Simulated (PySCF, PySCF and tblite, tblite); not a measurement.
# C7H10: telling isomers apart by computed NMR, part 2 of 4

PySCF and tblite. Atoms count from 0. The steps go on from the part before.

## Step 7: Shieldings, isomer B, conformer 2: PBE0/pcSseg-1 in chloroform

The job: settings as JSON, then the geometry in Å.

```
{"job": {"xc": "PBE0", "basis": "pcSseg-1", "solvent": "chloroform", "kind": "nmr", "pop": false}, "charge": 0, "multiplicity": 1}
C      1.389604     0.641818    -0.753293
C      0.221319     0.720167    -1.372390
C     -0.922859    -0.120096    -0.959167
C     -1.859008     0.364298     0.115587
C     -0.868877    -0.723259     0.414668
C      0.346098    -0.396469     1.262076
C      1.607774    -0.295355     0.398556
H      2.229489     1.243486    -1.069368
H      0.064818     1.390764    -2.206238
H     -1.366015    -0.699252    -1.761625
H     -1.674100     1.340905     0.537946
H     -2.906050     0.112747     0.034698
H     -1.257723    -1.726401     0.535913
H      0.196139     0.560761     1.767150
H      0.483027    -1.159377     2.030685
H      1.861808    -1.286016     0.007144
H      2.447557     0.043309     1.007747
```

The program printed:

```text
coarse grid: 13808 points
cycle   1  E = -272.2682233470  dE =  1.095e+00  |g| = 3.787e-01  |ddm| = 3.685e+00
cycle   2  E = -272.2647049160  dE =  3.518e-03  |g| = 4.156e-01  |ddm| = 7.708e-01
cycle   3  E = -272.3097125207  dE = -4.501e-02  |g| = 3.799e-02  |ddm| = 4.363e-01
cycle   4  E = -272.3099664259  dE = -2.539e-04  |g| = 1.536e-02  |ddm| = 5.222e-02
cycle   5  E = -272.3100151354  dE = -4.871e-05  |g| = 5.730e-03  |ddm| = 1.727e-02
cycle   6  E = -272.3100227840  dE = -7.649e-06  |g| = 1.217e-03  |ddm| = 5.492e-03
final grid: 132176 points
cycle   7  E = -272.3537765536  dE = -4.394e-05  |g| = 8.696e-03  |ddm| = 3.730e-02
cycle   8  E = -272.3537689485  dE =  7.605e-06  |g| = 1.044e-02  |ddm| = 1.823e-02
cycle   9  E = -272.3537965937  dE = -2.765e-05  |g| = 7.670e-04  |ddm| = 9.825e-03
cycle  10  E = -272.3537967090  dE = -1.153e-07  |g| = 3.362e-04  |ddm| = 8.499e-04
cycle  11  E = -272.3537967360  dE = -2.704e-08  |g| = 7.221e-05  |ddm| = 3.267e-04
cycle  12  E = -272.3537967371  dE = -1.084e-09  |g| = 2.738e-05  |ddm| = 7.904e-05
cycle  13  E = -272.3537967373  dE = -1.828e-10  |g| = 2.242e-06  |ddm| = 2.626e-05
converged SCF energy = -272.3537967373

GIAO shielding tensors (ppm)
atom      isotropic    diamagn.    paramagn.     s11        s22        s33       span
  0 C       48.504     254.116    -205.612    -70.953     54.552    161.914    232.867
  1 C       48.353     251.703    -203.350    -72.925     55.584    162.401    235.327
  2 C      173.145     250.628     -77.483    145.123    165.315    208.998     63.875
  3 C      163.562     253.168     -89.606    137.965    155.426    197.294     59.329
  4 C      175.009     249.825     -74.816    144.354    165.636    215.038     70.684
  5 C      155.681     244.380     -88.699    142.585    155.200    169.257     26.672
  6 C      160.653     246.498     -85.846    153.417    158.980    169.562     16.145
  7 H       25.453      30.367      -4.914     23.196     25.816     27.348      4.152
  8 H       25.299      30.224      -4.925     23.317     25.760     26.821      3.504
  9 H       30.506      30.899      -0.393     24.081     26.715     40.723     16.643
 10 H       31.827      31.283       0.544     26.179     30.267     39.033     12.854
 11 H       30.705      30.734      -0.029     25.284     26.366     40.466     15.182
 12 H       30.435      31.406      -0.971     23.411     27.670     40.224     16.813
 13 H       30.479      30.000       0.479     24.814     30.066     36.556     11.742
 14 H       29.430      29.601      -0.171     24.313     27.815     36.164     11.850
 15 H       29.431      29.574      -0.144     25.951     26.792     35.550      9.600
 16 H       29.913      29.345       0.568     25.090     27.723     36.925     11.835
```

Wall time 34 s (1 thread of Arm Neoverse N1, shared host).

Key values: HOMO -6.73 eV, LUMO 0.53 eV; dipole 0.49 D.

## Step 8: Averages, isomer B: properties at PBE0/pcSseg-1 in chloroform

The job: settings as JSON, then the geometry in Å.

```
{"job": {"study": "conf", "smiles": "C1=C[C@@H]2C[C@@H]2CC1", "search": {"seed": 7708, "n_embed": 60, "ff_keep": 14, "window": 2.5, "nmax": 6, "temps": [250, 298.15, 350], "t_ref": 298.15, "order": 0.0005}, "level": {"nmr": {"xc": "PBE0", "basis": "pcSseg-1", "solvent": "chloroform"}}, "kind": "conf"}, "charge": 0, "multiplicity": 1}
C     -1.527284     0.649444     0.064840
C     -0.614671     1.371234    -0.571887
C      0.782659     0.927245    -0.706352
C      1.061649    -0.448681    -1.268568
C      1.229402    -0.195493     0.193354
C      0.237137    -0.719633     1.205234
C     -1.209015    -0.669282     0.701303
H     -2.548172     0.994793     0.141889
H     -0.868720     2.324965    -1.012348
H      1.493223     1.707090    -0.950244
H      0.219323    -1.030610    -1.605426
H      1.947570    -0.575531    -1.872895
H      2.245435    -0.149069     0.568303
H      0.491771    -1.746279     1.480850
H      0.318742    -0.104358     2.106437
H     -1.888535    -0.850434     1.537312
H     -1.377511    -1.473371    -0.021714
```

The program printed:

```text
conformer  sym    E(xTB)   E(DFT)   G(298.15 K)  weight  dipole/D
    1     C1      0.000    0.000    0.000   0.9801    0.575
    2     C1      1.944    2.563    2.308   0.0199    0.486

mean shielding (ppm) by class
class atoms           250 K   298.15 K      350 K
  0 C  0             56.182     56.098     55.973
  1 C  1             49.266     49.256     49.242
  2 C  2            173.703    173.696    173.687
  3 C  3            175.966    175.831    175.628
  4 C  4            169.071    169.136    169.233
  5 C  5            165.457    165.351    165.191
  6 C  6            162.638    162.616    162.584
  7 H  7              25.87     25.865     25.858
  8 H  8             25.161     25.162     25.164
  9 H  9             30.417     30.418     30.419
 10 H  10            31.062      31.07     31.083
 11 H  11            30.916     30.913      30.91
 12 H  12            30.275     30.277      30.28
 13 H  13            29.696     29.705     29.718
 14 H  14            30.156     30.148     30.136
 15 H  15            29.634     29.632     29.628
 16 H  16            29.757     29.759     29.762
```

The search (ETKDG and KDG, MMFF94s, GFN2-xTB) embedded 60 structures, kept 2 distinct ones after the force field and 2 after xTB; 2 were carried on (window 2.5 kcal/mol at the search's own energies). Energies: PBE0/pcSseg-1 in chloroform with D3(BJ).

The conformers at 298 K:

```
no.  group  mirror pair  ΔE xTB  ΔE DFT    ΔG  weight (%)  μ (D)     A, B, C (GHz)
  1     C1           no    0.00    0.00  0.00        98.0   0.57  4.07, 3.26, 2.24
  2     C1           no    1.94    2.56  2.31         2.0   0.49  4.41, 3.06, 2.08
```

Energies in kcal/mol. ΔG holds xTB vibrations and rotation, symmetry numbers and mirror pairs.

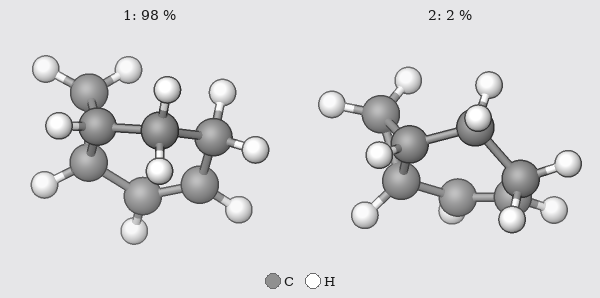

The conformers with their weights.

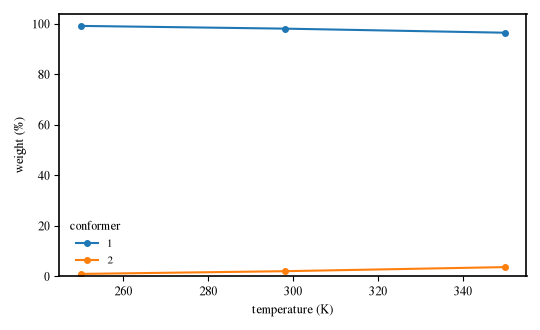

Weights against temperature.

How the weights hang on the way they are made:

```
                      scheme    1   2  mean μ (D)
             DFT free energy   98   2        0.57
DFT energy, symmetry counted   99   1        0.57
            DFT energy alone   99   1        0.57
xTB energy, symmetry counted   96   4        0.57
             xTB free energy   95   5        0.57
       lowest conformer only  100   0        0.57
               equal weights   50  50        0.53
```

Shifts against references run at the same level ($^{1}$H TMS 31.70, $^{13}$C TMS 187.6 ppm of shielding), by class of atoms, at 298 K:

| atoms | environment | no. 1 | no. 2 | average |
| --- | --- | --- | --- | --- |
| C1 | alkene CH | 138.3 | 139.2 | 138.3 |
| C0 | alkene CH | 131.3 | 139.1 | 131.5 |
| C6 | allylic sp3 CH2 | 24.9 | 26.9 | 25.0 |
| C5 | sp3 CH2 in a ring | 22.0 | 31.9 | 22.2 |
| C4 | three-membered-ring carbon | 18.6 | 12.6 | 18.5 |
| C2 | three-membered-ring carbon | 13.9 | 14.4 | 13.9 |
| C3 | three-membered-ring carbon | 11.5 | 24.0 | 11.8 |
| H8 | hydrogen on an alkene CH | 6.54 | 6.40 | 6.54 |
| H7 | hydrogen on an alkene CH | 5.82 | 6.25 | 5.83 |
| H15 | hydrogen on an allylic sp3 CH2 | 2.06 | 2.27 | 2.07 |
| H13 | hydrogen on an sp3 CH2 in a ring | 2.01 | 1.22 | 1.99 |
| H16 | hydrogen on an allylic sp3 CH2 | 1.94 | 1.79 | 1.94 |
| H14 | hydrogen on an sp3 CH2 in a ring | 1.54 | 2.27 | 1.55 |
| H12 | hydrogen on a three-membered-ring carbon | 1.42 | 1.26 | 1.42 |
| H9 | hydrogen on a three-membered-ring carbon | 1.28 | 1.19 | 1.28 |
| H11 | hydrogen on a three-membered-ring carbon | 0.78 | 0.99 | 0.79 |
| H10 | hydrogen on a three-membered-ring carbon | 0.64 | -0.13 | 0.63 |

Effective distances for nuclear Overhauser effects, ⟨r⁻⁶⟩^(−1/6) over all pairs of two classes (Å): H15···H16 1.76; H13···H14 1.77; H10···H11 1.81; H10···H16 2.30; H14···H15 2.40; H7···H15 2.41; H13···H16 2.41; H7···H8 2.43.

## Step 9: GFN2-xTB relaxation, isomer C, conformer 1

The job: settings as JSON, then the geometry in Å.

```
{"job": {"xc": "GFN2-xTB", "basis": "xTB", "kind": "relax"}, "charge": 0, "multiplicity": 1}
C     -1.039900     1.339300    -0.066500
C     -1.649600     0.194200    -0.417600
C     -0.895200    -1.100700    -0.638300
C      0.569800    -1.063000    -0.362000
C      1.063700    -0.867800     1.065500
C      1.236600     0.226000     0.029100
C      0.435200     1.494200     0.123200
H     -1.646800     2.238300     0.084200
H     -2.718800     0.160400    -0.533600
H     -1.053600    -1.382400    -1.686500
H     -1.369000    -1.887100    -0.036900
H      1.114300    -1.776900    -0.968500
H      1.941500    -1.413300     1.379700
H      0.339900    -0.724200     1.845500
H      2.246100     0.421800    -0.318700
H      0.798600     2.197600    -0.616200
H      0.620300     1.955500     1.107600
```

The program printed:

```text
step      E/eV     max force
  0    -545.44595    1.585
  1    -545.48215    1.184
  2    -545.49759    0.281
  3    -545.50203    0.181
  4    -545.50786    0.203
  5    -545.51229    0.170
  6    -545.51497    0.110
  7    -545.51629    0.068
  8    -545.51706    0.058
  9    -545.51775    0.061
 10    -545.51828    0.064
 11    -545.51872    0.060
 12    -545.51920    0.058
 13    -545.51983    0.072
 14    -545.52049    0.081
 15    -545.52099    0.055
 16    -545.52137    0.053
 17    -545.52179    0.055
 18    -545.52232    0.078
 19    -545.52290    0.085
 20    -545.52343    0.057
 21    -545.52387    0.054
 22    -545.52427    0.049
 23    -545.52466    0.056
 24    -545.52508    0.051
 25    -545.52557    0.064
 26    -545.52616    0.075
 27    -545.52687    0.073
 28    -545.52766    0.090
 29    -545.52859    0.076
 30    -545.52988    0.094
 31    -545.53179    0.125
 32    -545.53444    0.151
 33    -545.53763    0.154
 34    -545.54076    0.126
 35    -545.54324    0.155
 36    -545.54530    0.141
 37    -545.54645    0.132
 38    -545.54775    0.102
 39    -545.54860    0.063
 40    -545.54944    0.057
 41    -545.54989    0.060
 42    -545.55051    0.056
 43    -545.55080    0.038
 44    -545.55080    0.038
 45    -545.55089    0.028
 46    -545.55101    0.020
 47    -545.55104    0.020
 48    -545.55106    0.015
 49    -545.55108    0.009
 50    -545.55109    0.009
 51    -545.55110    0.007
 52    -545.55110    0.004
```

Gain 0.105 eV; displacement 0.26 Å root mean square.

## Step 10: Shieldings, isomer C, conformer 1: PBE0/pcSseg-1 in chloroform

The job: settings as JSON, then the geometry in Å.

```
{"job": {"xc": "PBE0", "basis": "pcSseg-1", "solvent": "chloroform", "kind": "nmr", "pop": false}, "charge": 0, "multiplicity": 1}
C     -1.016742     1.271237     0.084342
C     -1.604131     0.135750    -0.254092
C     -0.866536    -1.065412    -0.757963
C      0.586795    -1.074033    -0.339402
C      0.936617    -0.810359     1.095956
C      1.251856     0.211884     0.043408
C      0.460472     1.500211     0.005636
H     -1.607416     2.110487     0.425465
H     -2.679408     0.038001    -0.192099
H     -0.925002    -1.080521    -1.852731
H     -1.358855    -1.975934    -0.400515
H      1.186273    -1.809884    -0.863433
H      1.747536    -1.363577     1.545239
H      0.125571    -0.593134     1.774217
H      2.295210     0.333969    -0.224888
H      0.684790     2.031950    -0.926694
H      0.775971     2.151396     0.827642
```

The program printed:

```text
coarse grid: 13808 points
cycle   1  E = -272.2710966342  dE =  1.105e+00  |g| = 3.841e-01  |ddm| = 3.711e+00
cycle   2  E = -272.2655512522  dE =  5.545e-03  |g| = 4.303e-01  |ddm| = 7.957e-01
cycle   3  E = -272.3136181336  dE = -4.807e-02  |g| = 3.800e-02  |ddm| = 4.768e-01
cycle   4  E = -272.3138812539  dE = -2.631e-04  |g| = 1.315e-02  |ddm| = 5.479e-02
cycle   5  E = -272.3139149384  dE = -3.368e-05  |g| = 5.558e-03  |ddm| = 1.568e-02
cycle   6  E = -272.3139223355  dE = -7.397e-06  |g| = 3.564e-04  |ddm| = 4.902e-03
final grid: 132176 points
cycle   7  E = -272.3571530952  dE = -4.642e-05  |g| = 8.146e-03  |ddm| = 3.718e-02
cycle   8  E = -272.3571467863  dE =  6.309e-06  |g| = 9.708e-03  |ddm| = 1.796e-02
cycle   9  E = -272.3571708330  dE = -2.405e-05  |g| = 5.003e-04  |ddm| = 1.007e-02
cycle  10  E = -272.3571708819  dE = -4.891e-08  |g| = 1.804e-04  |ddm| = 6.914e-04
cycle  11  E = -272.3571708892  dE = -7.275e-09  |g| = 4.935e-05  |ddm| = 1.752e-04
cycle  12  E = -272.3571708897  dE = -5.281e-10  |g| = 1.475e-05  |ddm| = 5.619e-05
converged SCF energy = -272.3571708897

GIAO shielding tensors (ppm)
atom      isotropic    diamagn.    paramagn.     s11        s22        s33       span
  0 C       54.458     254.711    -200.253    -64.223     63.561    164.038    228.261
  1 C       54.462     254.715    -200.253    -64.218     63.571    164.033    228.251
  2 C      158.828     244.335     -85.508    146.703    157.534    172.245     25.542
  3 C      173.846     250.256     -76.410    149.520    163.772    208.247     58.726
  4 C      181.157     252.261     -71.104    164.000    175.339    204.132     40.132
  5 C      173.829     250.254     -76.425    149.499    163.751    208.238     58.739
  6 C      158.827     244.334     -85.507    146.713    157.524    172.244     25.531
  7 H       25.878      30.182      -4.303     23.342     26.634     27.659      4.318
  8 H       25.879      30.183      -4.304     23.343     26.637     27.658      4.315
  9 H       29.073      28.810       0.263     24.777     26.218     36.224     11.446
 10 H       29.236      28.817       0.418     24.319     27.343     36.045     11.726
 11 H       30.622      31.292      -0.670     23.255     27.700     40.912     17.657
 12 H       31.289      30.917       0.372     25.483     26.433     41.952     16.468
 13 H       31.269      31.436      -0.166     24.835     30.973     38.000     13.165
 14 H       30.622      31.292      -0.670     23.255     27.700     40.911     17.656
 15 H       29.071      28.809       0.262     24.777     26.215     36.223     11.446
 16 H       29.234      28.814       0.420     24.319     27.340     36.043     11.724
```

Wall time 33 s (1 thread of Arm Neoverse N1, shared host).

In short: HOMO -6.89 eV, LUMO 0.69 eV; dipole 0.41 D.

## Step 11: Averages, isomer C: properties at PBE0/pcSseg-1 in chloroform

The job: settings as JSON, then the geometry in Å.

```
{"job": {"study": "conf", "smiles": "C1=CC[C@H]2C[C@H]2C1", "search": {"seed": 7708, "n_embed": 60, "ff_keep": 14, "window": 2.5, "nmax": 6, "temps": [250, 298.15, 350], "t_ref": 298.15, "order": 0.0005}, "level": {"nmr": {"xc": "PBE0", "basis": "pcSseg-1", "solvent": "chloroform"}}, "kind": "conf"}, "charge": 0, "multiplicity": 1}
C     -1.016742     1.271237     0.084342
C     -1.604131     0.135750    -0.254092
C     -0.866536    -1.065412    -0.757963
C      0.586795    -1.074033    -0.339402
C      0.936617    -0.810359     1.095956
C      1.251856     0.211884     0.043408
C      0.460472     1.500211     0.005636
H     -1.607416     2.110487     0.425465
H     -2.679408     0.038001    -0.192099
H     -0.925002    -1.080521    -1.852731
H     -1.358855    -1.975934    -0.400515
H      1.186273    -1.809884    -0.863433
H      1.747536    -1.363577     1.545239
H      0.125571    -0.593134     1.774217
H      2.295210     0.333969    -0.224888
H      0.684790     2.031950    -0.926694
H      0.775971     2.151396     0.827642
```

The program printed:

```text
conformer  sym    E(xTB)   E(DFT)   G(298.15 K)  weight  dipole/D
    1     Cs      0.000    0.000    0.000   1.0000    0.410

mean shielding (ppm) by class
class atoms           250 K   298.15 K      350 K
  0 C  0,1            54.46      54.46      54.46
  1 C  2,6          158.827    158.827    158.827
  2 C  3,5          173.838    173.838    173.838
  3 C  4            181.157    181.157    181.157
  4 H  7,8           25.879     25.879     25.879
  5 H  9,15          29.072     29.072     29.072
  6 H  10,16         29.235     29.235     29.235
  7 H  11,14         30.622     30.622     30.622
  8 H  12            31.289     31.289     31.289
  9 H  13            31.269     31.269     31.269
```

The search (ETKDG and KDG, MMFF94s, GFN2-xTB) embedded 60 structures, kept 1 distinct ones after the force field and 1 after xTB; 1 was carried on (window 2.5 kcal/mol at the search's own energies). Energies: PBE0/pcSseg-1 in chloroform with D3(BJ).

The conformers at 298 K:

```csv
no.,group,mirror pair,ΔE xTB,ΔE DFT,ΔG,weight (%),μ (D),"A, B, C (GHz)"
1,Cs,no,0.00,0.00,0.00,100.0,0.41,"3.95, 3.33, 2.22"
```

Energies in kcal/mol. ΔG holds xTB vibrations and rotation, symmetry numbers and mirror pairs.

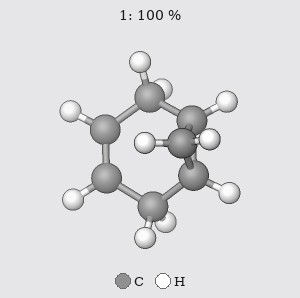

The one conformer.

Shifts against references run at the same level ($^{1}$H TMS 31.70, $^{13}$C TMS 187.6 ppm of shielding), by class of atoms, at 298 K:

```csv
atoms,environment,average
"C0, C1",alkene CH,133.1
"C2, C6",allylic sp3 CH2,28.8
"C3, C5",three-membered-ring carbon,13.8
C4,three-membered-ring carbon,6.4
"H7, H8",hydrogen on an alkene CH,5.82
"H9, H15",hydrogen on an allylic sp3 CH2,2.63
"H10, H16",hydrogen on an allylic sp3 CH2,2.46
"H11, H14",hydrogen on a three-membered-ring carbon,1.08
H13,hydrogen on a three-membered-ring carbon,0.43
H12,hydrogen on a three-membered-ring carbon,0.41
```

Effective distances for nuclear Overhauser effects, ⟨r⁻⁶⟩^(−1/6) over all pairs of two classes (Å): H12···H13 1.81; H9···H10 1.98; H11···H12 2.51; H7···H10 2.70; H9···H11 2.71; H10···H11 2.89; H7···H9 2.95; H10···H13 2.97.

## Step 12: GFN2-xTB relaxation, isomer D, conformer 1

The job: settings as JSON, then the geometry in Å.

```
{"job": {"xc": "GFN2-xTB", "basis": "xTB", "kind": "relax"}, "charge": 0, "multiplicity": 1}
C      1.344800    -0.875600     0.273100
C      0.722500    -0.418600     1.372500
C     -0.262900     0.621100     0.951400
C     -1.415100    -0.087300     0.192300
C     -0.710500    -0.617200    -1.075000
C      0.736200    -0.124400    -0.899300
C      0.509300     1.234500    -0.225600
H      2.079300    -1.654300     0.218300
H      0.882100    -0.778900     2.392400
H     -0.577300     1.325600     1.730300
H     -2.214400     0.605500    -0.069800
H     -1.857000    -0.915400     0.784600
H     -0.785100    -1.703500    -1.160700
H     -1.162300    -0.165200    -1.973000
H      1.357100    -0.092600    -1.791700
H      1.433100     1.733400     0.096600
H     -0.086800     1.924800    -0.826200
```

The program printed:

```text
step      E/eV     max force
  0    -546.00125    1.198
  1    -546.03472    0.756
  2    -546.04394    0.379
  3    -546.05014    0.240
  4    -546.05650    0.145
  5    -546.05963    0.119
  6    -546.06262    0.110
  7    -546.06478    0.102
  8    -546.06628    0.084
  9    -546.06701    0.054
 10    -546.06747    0.047
 11    -546.06793    0.058
 12    -546.06846    0.060
 13    -546.06903    0.064
 14    -546.06956    0.063
 15    -546.07002    0.049
 16    -546.07035    0.038
 17    -546.07035    0.038
 18    -546.07047    0.027
 19    -546.07061    0.022
 20    -546.07065    0.019
 21    -546.07070    0.013
 22    -546.07072    0.013
 23    -546.07073    0.009
 24    -546.07074    0.007
 25    -546.07075    0.005
 26    -546.07075    0.008
 27    -546.07076    0.008
 28    -546.07077    0.006
 29    -546.07077    0.004
 30    -546.07077    0.004
 31    -546.07078    0.004
 32    -546.07078    0.005
 33    -546.07078    0.004
 34    -546.07079    0.003
```

The energy fell by 0.070 eV, and the atoms moved 0.04 Å (root mean square).

(Part 2 of 4 ends here.)
